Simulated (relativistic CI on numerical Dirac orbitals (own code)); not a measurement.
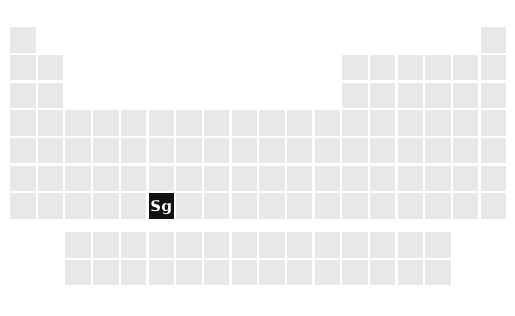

*The place of seaborgium in the periodic table.*

# Relativistic CI calculation, with input and output: Sg³⁺

- system: Sg³⁺.
- method: Dirac-Coulomb-Breit CI, KLI orbitals optimised for each configuration, numerical settings as typed (relativistic CI on numerical Dirac orbitals, in-house)

### Input file
```
atom Sg  Z=106  charge=3  electrons=103
nucleus A=269  rms_radius_fm=5.9666
hamiltonian dirac-coulomb  breit=on  qed=off  c_scale=1
orbitals kli  potential=per-configuration
slater_scale 1
correlation none
mixing on
grid step=0.0125 r_max=80.9
scf mixing=0.4 start=bare max_iterations=20 tolerance=2e-08 node_fill=0.05
configurations
  [Rn] 5f14 6d3
  [Rn] 5f14 6d 7s2
end
```

Hardware: 1 CPU thread, shared host.

Launched within a batch (the task file carries these settings):
```bash
python <driver script> task.json out
```

The program writes its results to a structured record and prints no log; tables and figures of this report are taken from that record.

### Outcome

- outcome: not converged

### Diagnosis

The run did not meet its convergence test, so its last values are not results. Caveats: SCF of 1s2 2s2 2p6 3s2 3p6 3d10 4s2 4p6 4d10 4f14 5s2 5p6 5d10 5f14 6s2 6p6 6d3 did not converge.
